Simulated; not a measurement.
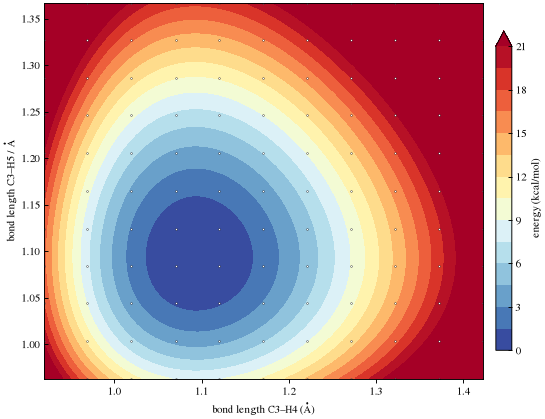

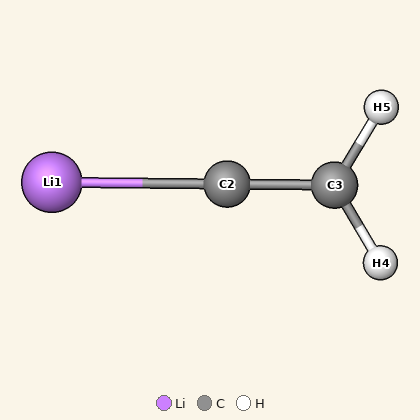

Energy landscape of C2H2Li, SMILES [Li][C+]=C, charge +1. The first coordinate is: bond length C3–H4; the second: bond length C3–H5. Nothing is relaxed (all other coordinates rigid). Grid: 11 × 11 points. All energies are given in kcal/mol relative to the relaxed molecule at the same level. All numbers below come from RKS wB97X-V/def2-TZVP.

In the figure: filled contours, dots at the grid points, one colour for all values above the top of the scale. Between grid points the surface is interpolated. The second picture is the structure at the lowest point.

### Summarise what can be read from the map.

The lowest grid point is at bond length C3–H4 = 1.070 Å, bond length C3–H5 = 1.084 Å, 0.27 kcal/mol from the relaxed molecule at the same level. No other kind of well shows on this grid. The highest grid point, bond length C3–H4 = 1.422 Å, bond length C3–H5 = 1.367 Å, lies 42.8 kcal/mol above the lowest. Round the minimum the contours are nearly round: the two directions are equally stiff and uncoupled.

Grid values (kcal/mol):

```csv
"bond length C3–H5 ↓, bond length C3–H4 →",0.919,0.969,1.019,1.070,1.120,1.170,1.221,1.271,1.321,1.372,1.422
1.367,35.1,26.0,20.8,18.5,18.6,20.4,23.5,27.6,32.3,37.6,43.1
1.327,31.1,21.9,16.7,14.4,14.5,16.3,19.4,23.4,28.1,33.4,38.9
1.286,27.2,18.0,12.8,10.5,10.6,12.4,15.5,19.5,24.2,29.4,34.9
1.246,23.8,14.6,9.4,7.1,7.2,8.9,12.0,16.0,20.7,26.0,31.5
1.205,20.8,11.7,6.5,4.2,4.2,6.0,9.1,13.0,17.7,23.0,28.5
1.165,18.6,9.5,4.3,2.0,2.0,3.7,6.8,10.8,15.5,20.7,26.2
1.124,17.3,8.1,2.9,0.6,0.6,2.3,5.4,9.4,14.0,19.2,24.7
1.084,17.0,7.8,2.6,0.3,0.3,2.0,5.1,9.0,13.7,18.9,24.4
1.044,18.0,8.9,3.6,1.3,1.3,3.0,6.1,10.0,14.7,19.9,25.3
1.003,20.8,11.6,6.4,4.1,4.1,5.8,8.9,12.8,17.4,22.6,28.1
0.963,25.6,16.4,11.2,8.9,8.9,10.6,13.6,17.6,22.2,27.4,32.9
```

The whole map (121 points run) took 9.5 min on 1 thread of Arm Neoverse V2, on a shared host.
